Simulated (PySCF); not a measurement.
# Single-point calculation, with input and output: CH$_{7}$AuS$_{2}$

The run: single-point calculation of CH$_{7}$AuS$_{2}$ (Au(CH3)(H2S)2). Method and program: RKS PBE0, Au def2-SVP with ECP60, C def2-SVP, H def2-SVP, S def2-SVP; non-relativistic Hamiltonian with a scalar-relativistic core potential; density fitting (PySCF 2.14.0).

It belongs to a series of runs on one base structure; here: finer grid at the relaxed geometry.

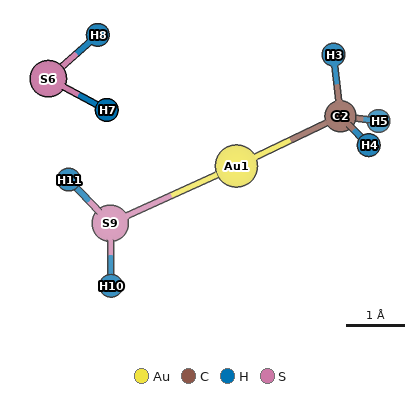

*The structure (ball-and-stick view, seen at a tilt; atoms are numbered from 1 in the order of the input). Sticks mark near contacts.*

Bond lengths as drawn: Au–C 2.03 Å, Au–S 2.45 Å, C–H 1.10 Å and H–S 1.35 to 1.37 Å.

**Results in brief**

| quantity | value |
| --- | --- |
| outcome | converged |
| total energy | −973.828338 hartree |
| HOMO | −6.49 eV |
| LUMO | −0.09 eV |
| largest force (length of the vector) | 0.021 eV/Å |
| dipole moment | 3.30 D |
| hardware | 2 threads of Arm Neoverse V1, 24 GiB of memory available, shared host |
| wall time | 23 s (CPU time 45 s) |
| peak memory | 2.7 GiB |

**The input**
```python
mol = gto.M(atom='''
Au     0.52128    -0.24556    -0.00246
C      2.42547     0.46975     0.03241
H      2.51521     1.37794    -0.58481
H      2.72366     0.71812     1.06337
H      3.12247    -0.28784    -0.36064
S     -2.50474     2.60467    -0.34277
H     -1.69544     2.68005     0.73611
H     -1.44913     2.51432    -1.18064
S     -1.77530    -1.09219    -0.09631
H     -2.06074    -1.22305     1.21967
H     -2.38940     0.12839    -0.19063''',
    basis={'Au': 'def2-SVP', 'C': 'def2-SVP', 'H': 'def2-SVP', 'S': 'def2-SVP'},
    ecp={'Au': 'def2-SVP'},
    charge=0, spin=0)
mf = dft.RKS(mol, xc='PBE0')
mf.grids.atom_grid = (75, 302)  # f atoms: at least (60, 302), unpruned
mf = mf.density_fit()  # Au def2-universal-JKFIT, C def2-universal-JKFIT, H def2-universal-JKFIT, S def2-universal-JKFIT
mf.conv_tol = 1e-09; mf.max_cycle = 55
mf.kernel(dm0)
```

The script is an equivalent of the set-up of the self-consistent field. The run itself was carried out by a driver, which started from the orbitals of the step before it where there was one and computed the further properties.

Launch command:
```bash
OMP_NUM_THREADS=2 python <driver script>
```

**Log**
```
init E= -973.828337688298
  HOMO = -0.238364838491045  LUMO = -0.00347854831839268  gap/eV = 6.39158
cycle= 1 E= -973.828337706691  delta_E= -1.84e-08  |g|= 0.000119  |ddm|= 0.000805
  HOMO = -0.238362441269838  LUMO = -0.00346762146871046  gap/eV = 6.39181
cycle= 2 E= -973.828337703274  delta_E= 3.42e-09  |g|= 0.000174  |ddm|= 0.000315
  HOMO = -0.238362868887855  LUMO = -0.00347326199249973  gap/eV = 6.39167
cycle= 3 E= -973.828337710073  delta_E= -6.8e-09  |g|= 1.37e-05  |ddm|= 0.000191
  HOMO = -0.238363037772763  LUMO = -0.00347341916272171  gap/eV = 6.39167
cycle= 4 E= -973.828337710125  delta_E= -5.21e-11  |g|= 3.27e-06  |ddm|= 1.81e-05
  HOMO = -0.238363070862916  LUMO = -0.00347340808706405  gap/eV = 6.39167
Extra cycle  E= -973.828337710123  delta_E= 1.82e-12  |g|= 4.14e-06  |ddm|= 8.15e-06
converged SCF energy = -973.828337710123
```

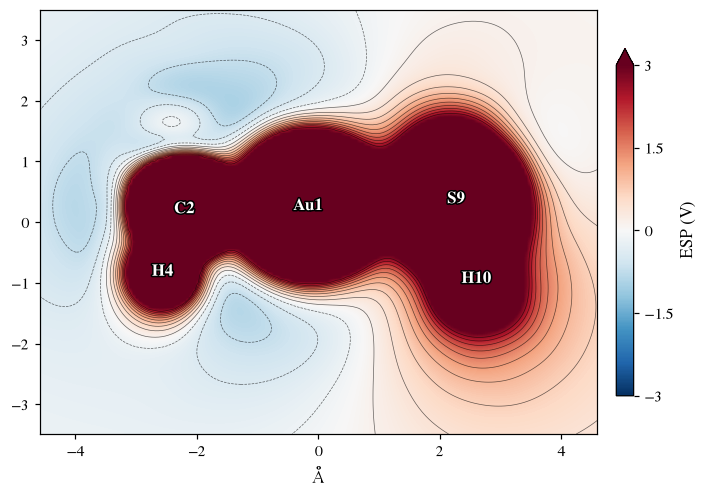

*Electrostatic potential on the plane of atoms Au1, S9 and H10.*

The section cuts through Au, C, H and S sites.

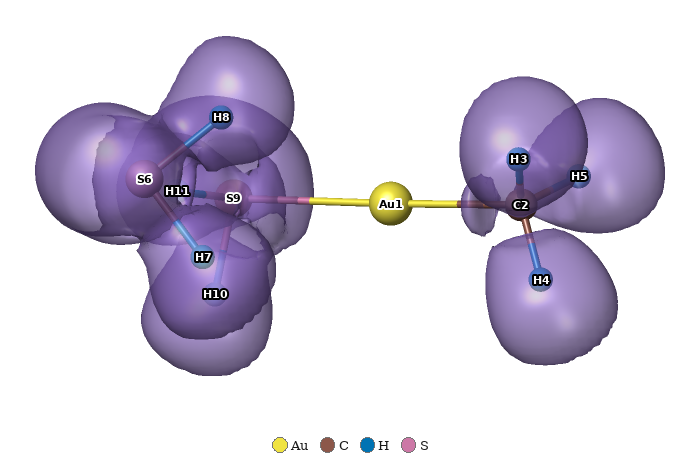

*Isosurface of the electron localisation function at 0.75 (purple), seen from the side. Core shells and regions of very low density are left out.*

Along the contacts the grid gives the following. C–Au (2.03 Å): the ELF peaks at about 0.85 in the valence shell of C, 0.7 Å from its nucleus, and is about 0.40 at the midpoint.

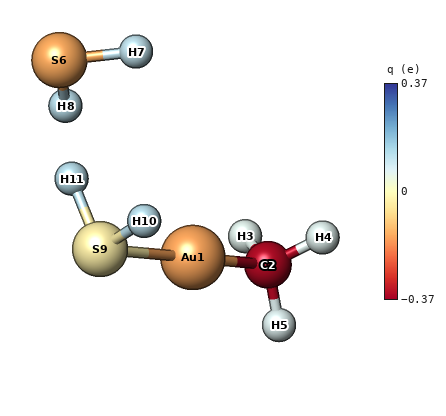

*Mulliken charges, as the colour of each atom (ball-and-stick view, seen at a tilt; atoms are numbered from 1 in the order of the input; Mulliken charges depend strongly on the basis).*

By element: Au −0.15, C −0.35, H +0.06 to +0.13 and S −0.15 to −0.03 e.
